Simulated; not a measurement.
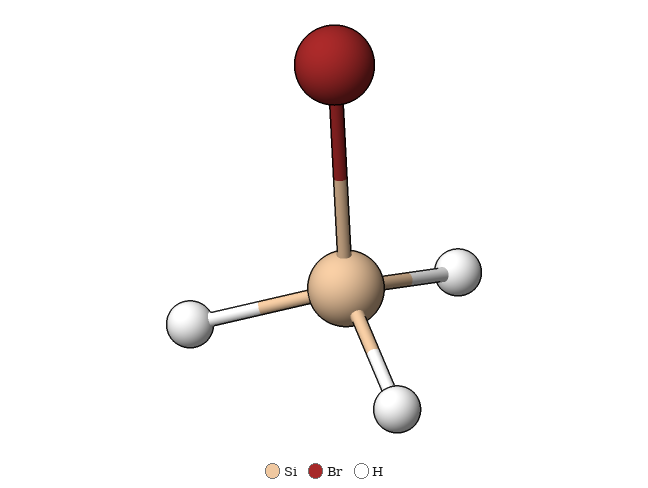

Harmonic vibrations computed with RKS PBE0-D4/def2-TZVP at a stationary point of the same level.

Minimum or transition state?

Answer. A minimum: no imaginary frequency, and the lowest mode lies at 430 cm⁻¹.

How many vibrational modes are there, and where do they lie?

Answer. 9 modes: 430, 624, 624, 924, 943, 944, 2246, 2262, 2262 cm⁻¹.

Timing: the PBE0-D4/def2-TZVP vibrational analysis behind this (5 atoms in its input) took 13 s (wall time) on 4 threads (processor not recorded). The program was a development build.
